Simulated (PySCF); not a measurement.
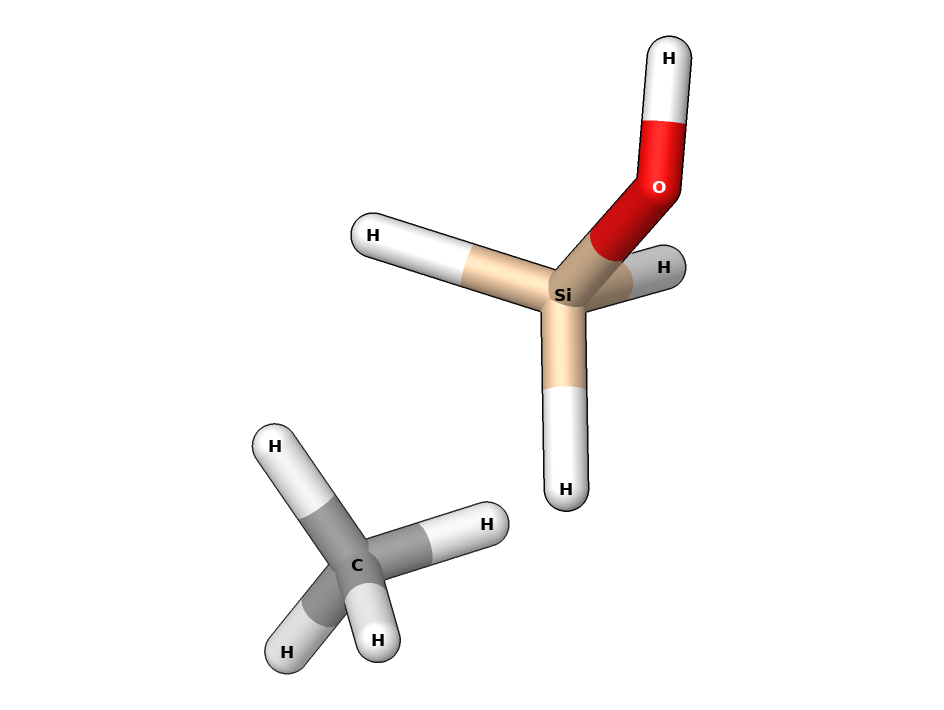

Rendered structure (stick style). Every bond is drawn as one stick, whatever its order.

The computed structure is the end point of a PBE0-D4/def2-TZVP optimisation. No frequency run is at hand to confirm it as a minimum.

Q: Which formula does it have?

A: CH₈OSi, 11 atoms: 1 carbon, 8 hydrogen, 1 oxygen and 1 silicon. Judged by distances it falls into 2 fragments: H4OSi, CH4.

Q: How many bonds of each kind are drawn?

A: 4 C–H, 3 Si–H, 1 O–Si, 1 O–H. Sticks follow a distance rule.

Timing: the PBE0-D4/def2-TZVP run behind this (11 atoms in its input) took 2.3 min of wall time on 4 threads of AMD EPYC 9R45. The host was shared with other jobs.
